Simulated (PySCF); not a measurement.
# IO4⁻ under other conditions

Aim: change spin, charge, geometry, field or solvent of IO4⁻, one at a time, and compare with the base run.

Computed with PySCF 2.14.0. Level: each script names its method and basis.

3 further runs of the same task are left out: 1 for a known fault of the program, 2 that didn't finish.

**1. The system as given**

IO4⁻: 5 atoms, charge -1, spin multiplicity 1.

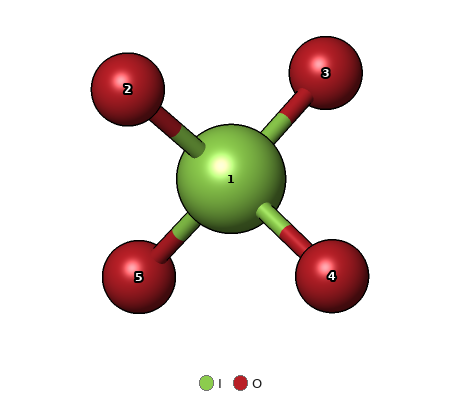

Start geometry, drawn with iodine green, oxygen red; atoms are numbered from 1 in the order of the file.

**2. The base run**

Contents of input.py:

```python
from pyscf import gto, scf, tdscf

mol = gto.M(
    atom='I 0 0 0; O -0.0017 1.4568 -1.0301; O 0 -1.4568 -1.0301; O 1.4576 0.0008 1.0289; O -1.4559 -0.0008 1.0313',
    basis='x2c-svpall',
    charge=-1,
    spin=0,
    symmetry=True,
    verbose=4,
)
mf = scf.RHF(mol)
mf = mf.sfx2c1e()
mf.kernel()
td = tdscf.TDA(mf)
td.nstates = 4
td.kernel()
td.analyze()
mf.dip_moment()
print('orbital energies (hartree):', mf.mo_energy[..., max(0, mol.nelec[1]-3):mol.nelec[0]+3].round(4))
```

Run with:

```bash
$ OMP_NUM_THREADS=1 python input.py
```

Its log is not repeated here.

It gives: E(SCF) = -7411.121403 Eh, 9 cycles, excitations 6.18, 6.18, 6.18, 7.01 eV.

The dipole of an ion depends on the origin.

**3. Electric field -0.01 a.u.**

Edit 1 changes electric field: none → -0.01 a.u.; point-group symmetry: on → off.

input.py, as its differences from that of step 2:

```diff
@@ -7,3 +7,2 @@
     spin=0,
-    symmetry=True,
     verbose=4,
@@ -12,2 +11,7 @@
 mf = mf.sfx2c1e()
+field = -0.01  # electric field along z, atomic units
+h = mf.get_hcore() + field*mol.intor('int1e_r')[2]
+mf.get_hcore = lambda *args: h
+e_nuc = mol.energy_nuc() - field*mol.atom_charges() @ mol.atom_coords()[:, 2]
+mf.energy_nuc = lambda *args: e_nuc
 mf.kernel()
```

Run with:

```bash
$ OMP_NUM_THREADS=1 python input.py
```

The log of the run:

```text
PySCF version 2.14.0

[INPUT] verbose = 4
[INPUT] num. atoms = 5
[INPUT] num. electrons = 86
[INPUT] charge = -1
[INPUT] spin (= nelec alpha-beta = 2S) = 0
[INPUT] symmetry False subgroup None
[INPUT] Mole.unit = angstrom
[INPUT] Symbol           X                Y                Z      unit          X                Y                Z       unit  Magmom
[INPUT]  1 I      0.000000000000   0.000000000000   0.000000000000 AA    0.000000000000   0.000000000000   0.000000000000 Bohr   0.0
[INPUT]  2 O     -0.001700000000   1.456800000000  -1.030100000000 AA   -0.003212534412   2.752953018266  -1.946606880914 Bohr   0.0
[INPUT]  3 O      0.000000000000  -1.456800000000  -1.030100000000 AA    0.000000000000  -2.752953018266  -1.946606880914 Bohr   0.0
[INPUT]  4 O      1.457600000000   0.000800000000   1.028900000000 AA    2.754464799166   0.001511780900   1.944339209565 Bohr   0.0
[INPUT]  5 O     -1.455900000000  -0.000800000000   1.031300000000 AA   -2.751252264754  -0.001511780900   1.948874552264 Bohr   0.0

nuclear repulsion = 572.767649372328
number of shells = 15
number of NR pGTOs = 201
number of NR cGTOs = 92
basis = x2c-svpall
ecp = {}

******** <class 'pyscf.x2c.sfx2c1e.sfX2C1eRHF'> ********
method = sfX2C1eRHF
initial guess = minao
damping factor = 0
level_shift factor = 0
DIIS = <class 'pyscf.scf.diis.CDIIS'>
diis_start_cycle = 1
diis_space = 8
diis_damp = 0
SCF conv_tol = 1e-09
SCF conv_tol_grad = None
SCF max_cycles = 50
direct_scf = True
direct_scf_tol = 1e-13

******** <class 'pyscf.x2c.sfx2c1e.SpinFreeX2CHelper'> ********
approx = 1e
xuncontract = 1
Set gradient conv threshold to 3.16228e-05
Initial guess from minao.
init E= -7411.88573034059
  HOMO = -0.430847021535282  LUMO = -0.0959771854041098  gap/eV = 9.11227
cycle= 1 E= -7410.84377010248  delta_E= 1.04  |g|= 1.17  |ddm|= 3.61
  HOMO = -0.23920916480059  LUMO = 0.25721692106731  gap/eV = 13.50844
cycle= 2 E= -7410.97403367002  delta_E= -0.13  |g|= 0.859  |ddm|= 2.22
  HOMO = -0.295600814751132  LUMO = 0.262256361211405  gap/eV = 15.18007
cycle= 3 E= -7411.12128584721  delta_E= -0.147  |g|= 0.0559  |ddm|= 0.886
  HOMO = -0.29030928622068  LUMO = 0.278579192842179  gap/eV = 15.48024
cycle= 4 E= -7411.12287350443  delta_E= -0.00159  |g|= 0.018  |ddm|= 0.114
  HOMO = -0.293930766557714  LUMO = 0.279246122477042  gap/eV = 15.59694
cycle= 5 E= -7411.12315653681  delta_E= -0.000283  |g|= 0.00657  |ddm|= 0.0528
  HOMO = -0.29305744873203  LUMO = 0.281117437524915  gap/eV = 15.62409
cycle= 6 E= -7411.1231950998  delta_E= -3.86e-05  |g|= 0.00281  |ddm|= 0.02
  HOMO = -0.293604873179929  LUMO = 0.281439734203654  gap/eV = 15.64776
cycle= 7 E= -7411.12319819503  delta_E= -3.1e-06  |g|= 0.000963  |ddm|= 0.00517
  HOMO = -0.293576265881268  LUMO = 0.281447859559815  gap/eV = 15.64720
cycle= 8 E= -7411.12319854122  delta_E= -3.46e-07  |g|= 0.000174  |ddm|= 0.00197
  HOMO = -0.293585575131698  LUMO = 0.281478383744215  gap/eV = 15.64829
cycle= 9 E= -7411.12319855663  delta_E= -1.54e-08  |g|= 4.14e-05  |ddm|= 0.000445
  HOMO = -0.293591699587052  LUMO = 0.281475500767746  gap/eV = 15.64838
cycle= 10 E= -7411.1231985583  delta_E= -1.67e-09  |g|= 1.87e-05  |ddm|= 0.000119
  HOMO = -0.293597566623124  LUMO = 0.281474597546512  gap/eV = 15.64851
cycle= 11 E= -7411.12319855873  delta_E= -4.31e-10  |g|= 3.37e-06  |ddm|= 8.7e-05
  HOMO = -0.29359808559631  LUMO = 0.281474811458144  gap/eV = 15.64853
Extra cycle  E= -7411.12319855874  delta_E= -1.27e-11  |g|= 2e-06  |ddm|= 7.37e-06
converged SCF energy = -7411.12319855874

******** <class 'pyscf.tdscf.rhf.TDA'> for <class 'pyscf.x2c.sfx2c1e.sfX2C1eRHF'> ********
nstates = 4 singlet
deg_eia_thresh = 1.000e-03
wfnsym = None
conv_tol = 1e-05
eigh lindep = 1e-12
eigh level_shift = 0
eigh max_cycle = 100

Excitation energies (eV)
[6.05419696 6.12949384 6.2425161  6.88174085]

** Singlet excitation energies and oscillator strengths **
Excited State   1:      6.05420 eV    204.79 nm  f=0.0009
      37 -> 45        0.15721
      39 -> 44        0.17938
      40 -> 45       -0.19046
      43 -> 44       -0.57069
      43 -> 46        0.20733
Excited State   2:      6.12949 eV    202.27 nm  f=0.0000
      36 -> 46       -0.17187
      39 -> 47        0.13294
      41 -> 45       -0.23441
      42 -> 44       -0.59957
      42 -> 46        0.10441
Excited State   3:      6.24252 eV    198.61 nm  f=0.0021
      36 -> 45        0.10808
      37 -> 47       -0.14605
      38 -> 44        0.30873
      38 -> 46        0.16844
      40 -> 47       -0.10808
      41 -> 44       -0.52471
      42 -> 45       -0.17294
Excited State   4:      6.88174 eV    180.16 nm  f=0.0295
      37 -> 44       -0.42991
      37 -> 46        0.12586
      40 -> 44        0.33018
      40 -> 46       -0.18344
      43 -> 45        0.32902

** Transition electric dipole moments (AU) **
state          X           Y           Z        Dip. S.      Osc.
  1         0.0000     -0.0784     -0.0000      0.0062      0.0009
  2        -0.0000      0.0001     -0.0000      0.0000      0.0000
  3        -0.1162     -0.0001      0.0000      0.0135      0.0021
  4         0.0005      0.0000      0.4181      0.1748      0.0295

** Transition velocity dipole moments (imaginary part, AU) **
state          X           Y           Z        Dip. S.      Osc.
  1         0.0000     -0.0221     -0.0000      0.0005      0.0015
  2        -0.0000      0.0000      0.0000      0.0000      0.0000
  3        -0.0303     -0.0000      0.0000      0.0009      0.0027
  4         0.0001      0.0000      0.0965      0.0093      0.0246

** Transition magnetic dipole moments (imaginary part, AU) **
state          X           Y           Z
  1         0.2004      0.0001     -0.0003
  2        -0.0003     -0.0000     -0.2033
  3         0.0001     -0.2004      0.0000
  4         0.0000     -0.0000     -0.0000
Dipole moment(X, Y, Z, Debye):  0.00000,  0.00000, -0.91313
orbital energies (hartree): [-0.2993 -0.2975 -0.2936  0.2815  0.3718  0.3734]
```

It took 26 s on 1 thread of Arm Neoverse N1, shared host.

Outcome: E(SCF) = -7411.123199 Eh, 11 cycles, excitations 6.05, 6.13, 6.24, 6.88 eV.

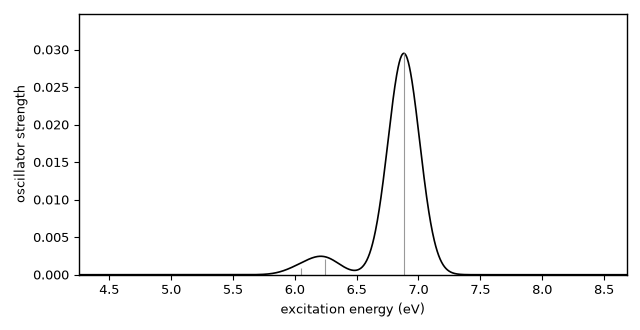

The absorption lines that the run found. Lines are broadened to a width of 0.30 eV (Gaussian).

**4. Coordinates × 1.225**

Edit 2 changes geometry: coordinates × 0.98 → coordinates × 1.225.

input.py, as its differences from that of step 2:

```diff
@@ -3,3 +3,3 @@
 mol = gto.M(
-    atom='I 0 0 0; O -0.0017 1.4568 -1.0301; O 0 -1.4568 -1.0301; O 1.4576 0.0008 1.0289; O -1.4559 -0.0008 1.0313',
+    atom='I 0 0 0; O -0.0021 1.821 -1.2876; O 0 -1.821 -1.2876; O 1.8219 0.001 1.2861; O -1.8199 -0.001 1.2891',
     basis='x2c-svpall',
```

Run with:

```bash
$ OMP_NUM_THREADS=1 python input.py
```

The log of the run:

```text
[... 7 set-up lines left out, the same as in an earlier log ...]
[INPUT] symmetry True subgroup None
[... 3 set-up lines left out, the same as in an earlier log ...]
[INPUT]  2 O     -0.002100000000   1.821000000000  -1.287600000000 AA   -0.003968424862   3.441191272833  -2.433211357990 Bohr   0.0
[INPUT]  3 O      0.000000000000  -1.821000000000  -1.287600000000 AA    0.000000000000  -3.441191272833  -2.433211357990 Bohr   0.0
[INPUT]  4 O      1.821900000000   0.001000000000   1.286100000000 AA    3.442892026345   0.001889726125   2.430376768803 Bohr   0.0
[INPUT]  5 O     -1.819900000000  -0.001000000000   1.289100000000 AA   -3.439112574096  -0.001889726125   2.436045947177 Bohr   0.0
[... 1 set-up line left out, the same as in an earlier log ...]
nuclear repulsion = 458.22023488578
point group symmetry = C1
symmetry origin: [0. 0. 0.]
symmetry axis x: [1. 0. 0.]
symmetry axis y: [0. 1. 0.]
symmetry axis z: [0. 0. 1.]
num. orbitals of irrep A = 92
[... 26 set-up lines left out, the same as in an earlier log ...]
init E= -7409.71100519824
  HOMO = -0.409027424432567  LUMO = -0.310932384100893  gap/eV = 2.66930
cycle= 1 E= -7410.4059816453  delta_E= -0.695  |g|= 1.27  |ddm|= 3.05
  HOMO = -0.216914159097768  LUMO = 0.113712867391701  gap/eV = 8.99682
cycle= 2 E= -7410.47594587389  delta_E= -0.07  |g|= 1.38  |ddm|= 2.88
  HOMO = -0.276892603510544  LUMO = 0.114918190843629  gap/eV = 10.66171
cycle= 3 E= -7410.91823789103  delta_E= -0.442  |g|= 0.16  |ddm|= 1.33
  HOMO = -0.275160661734844  LUMO = 0.1725726022452  gap/eV = 12.18344
cycle= 4 E= -7410.94577149154  delta_E= -0.0275  |g|= 0.0573  |ddm|= 0.42
  HOMO = -0.267749249743674  LUMO = 0.191018014457948  gap/eV = 12.48369
cycle= 5 E= -7410.95018758527  delta_E= -0.00442  |g|= 0.0166  |ddm|= 0.245
  HOMO = -0.266079419347022  LUMO = 0.191650982109855  gap/eV = 12.45548
cycle= 6 E= -7410.95034189565  delta_E= -0.000154  |g|= 0.0033  |ddm|= 0.0469
  HOMO = -0.265613563062034  LUMO = 0.193091204346771  gap/eV = 12.48199
cycle= 7 E= -7410.95034956361  delta_E= -7.67e-06  |g|= 0.000476  |ddm|= 0.0139
  HOMO = -0.265594839262473  LUMO = 0.192885883942661  gap/eV = 12.47590
cycle= 8 E= -7410.95034978643  delta_E= -2.23e-07  |g|= 5.63e-05  |ddm|= 0.00155
  HOMO = -0.265593692686902  LUMO = 0.19285921615396  gap/eV = 12.47514
cycle= 9 E= -7410.95034978978  delta_E= -3.35e-09  |g|= 1.76e-05  |ddm|= 0.000252
  HOMO = -0.265594947821372  LUMO = 0.192860930120136  gap/eV = 12.47522
cycle= 10 E= -7410.95034978988  delta_E= -1.04e-10  |g|= 4.17e-06  |ddm|= 2.3e-05
  HOMO = -0.265595443576465  LUMO = 0.192861557326656  gap/eV = 12.47525
Extra cycle  E= -7410.95034978989  delta_E= -7.28e-12  |g|= 2.5e-06  |ddm|= 6.85e-06
converged SCF energy = -7410.95034978989

******** <class 'pyscf.tdscf.rhf.TDA'> for <class 'pyscf.x2c.sfx2c1e.sfX2C1eRHF'> ********
nstates = 4 singlet
deg_eia_thresh = 1.000e-03
wfnsym = None
conv_tol = 1e-05
eigh lindep = 1e-12
eigh level_shift = 0
eigh max_cycle = 100

Excitation energies (eV)
[1.40053392 1.40076297 1.40082412 1.45480989]

** Singlet excitation energies and oscillator strengths **
Excited State   1:    A      1.40053 eV    885.26 nm  f=0.0000
      34 -> 45        0.16690
      35 -> 46       -0.17682
      36 -> 45        0.20674
      37 -> 46       -0.20350
      38 -> 44        0.43935
      38 -> 47       -0.16761
      42 -> 45       -0.11147
      42 -> 46        0.15175
      43 -> 45       -0.15680
      43 -> 46       -0.11798
Excited State   2:    A      1.40076 eV    885.12 nm  f=0.0000
      33 -> 45       -0.11406
      33 -> 46        0.14853
      34 -> 47       -0.12288
      35 -> 47        0.14071
      36 -> 46        0.18109
      36 -> 47        0.12350
      37 -> 45       -0.12738
      37 -> 47       -0.15347
      39 -> 44       -0.43923
      39 -> 45        0.10239
      40 -> 46        0.10884
      41 -> 45        0.11232
      41 -> 46       -0.15160
      43 -> 47        0.18729
Excited State   3:    A      1.40082 eV    885.08 nm  f=0.0000
      33 -> 45        0.13289
      33 -> 46        0.10674
      34 -> 47       -0.13165
      35 -> 47       -0.12201
      36 -> 45       -0.15894
      36 -> 47        0.10122
      37 -> 47        0.18782
      39 -> 46        0.11034
      40 -> 44       -0.43921
      41 -> 45       -0.15760
      41 -> 46       -0.11843
      42 -> 47        0.18756
Excited State   4:    A      1.45481 eV    852.24 nm  f=0.0027
      33 -> 44       -0.28420
      33 -> 47        0.10173
      34 -> 44       -0.10577
      36 -> 46        0.20602
      37 -> 45        0.20883
      39 -> 45       -0.15619
      39 -> 46        0.20187
      40 -> 45        0.20877
      40 -> 46        0.16598
      41 -> 44        0.30795
      41 -> 47       -0.12158

** Transition electric dipole moments (AU) **
state          X           Y           Z        Dip. S.      Osc.
  1         0.0000     -0.0005     -0.0000      0.0000      0.0000
  2         0.0000      0.0012     -0.0000      0.0000      0.0000
  3        -0.0010      0.0000      0.0008      0.0000      0.0000
  4        -0.2401      0.0003     -0.1322      0.0751      0.0027

** Transition velocity dipole moments (imaginary part, AU) **
state          X           Y           Z        Dip. S.      Osc.
  1         0.0000     -0.0001     -0.0000      0.0000      0.0000
  2         0.0000      0.0004     -0.0000      0.0000      0.0000
  3        -0.0003      0.0000      0.0003      0.0000      0.0000
  4        -0.0784      0.0001     -0.0432      0.0080      0.0999

** Transition magnetic dipole moments (imaginary part, AU) **
state          X           Y           Z
  1        -0.9378     -0.0016     -0.5314
  2         0.5313     -0.0177     -0.9376
  3         0.0073      1.0776     -0.0162
  4        -0.0000     -0.0019      0.0000
Dipole moment(X, Y, Z, Debye): -0.00020,  0.00000, -0.00048
orbital energies (hartree): [-0.2656 -0.2656 -0.2656  0.1929  0.2382  0.2382]
```

Wall time 15 s (1 thread of Arm Neoverse N1, shared host).

Result: E(SCF) = -7410.950350 Eh (+4.6546 eV from the base), 10 cycles, excitations 1.40, 1.40, 1.40, 1.45 eV.

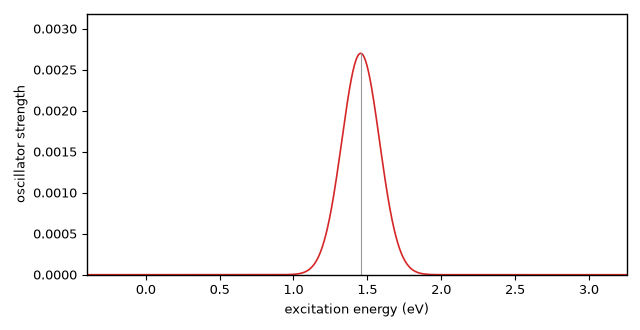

Spectrum from the printed roots. Lines are broadened to a width of 0.30 eV (Gaussian).

(Part 1 of 2 ends here.)
